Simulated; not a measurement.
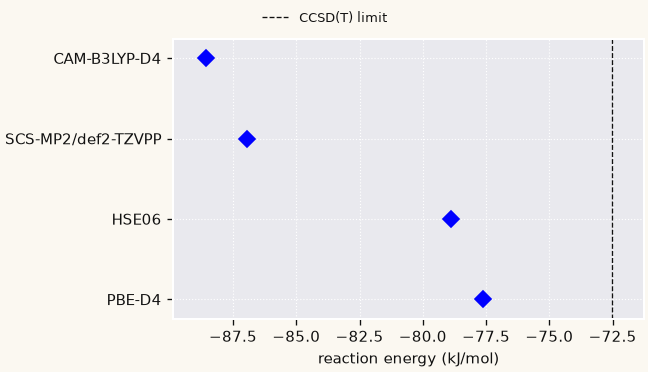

Electronic reaction energy of CH₄FGaSe ([CH3][Ga]([F])[SeH]) + HF (F) → GaHSeF₂ ([F][Ga]([F])[SeH]) + CH₄ (C) (SMILES in brackets) at several levels (functionals in def2-TZVPP unless a basis is named), isolated molecules at PBE0-D4 triple-zeta geometries, minima by their frequencies, no zero-point or thermal terms. The line is frozen-core CCSD(T) at the basis limit (MP2 extrapolated from triple and quadruple zeta, plus CCSD(T) less MP2 in a smaller set). No dispersion term is added to HSE06. The distance of SCS-MP2/def2-TZVPP to the limit includes basis error. The limit lies 8.7 kJ/mol from CCSD(T)/def2-TZVPP, so the line itself is uncertain by a part of that.

**What range do the values span, the line included?**

From −88.6 kJ/mol (CAM-B3LYP-D4) to −72.5 kJ/mol (CCSD(T) limit).

**Which level comes closest to the line (CCSD(T) limit), and which misses most?**

Closest PBE-D4 (−77.6 kJ/mol), against −72.5 kJ/mol; farthest CAM-B3LYP-D4 (−88.6 kJ/mol).

Known limits of this run: no scalar relativity up to krypton; outer-core shells are correlated without core-valence functions, which makes the correlated values less sure.
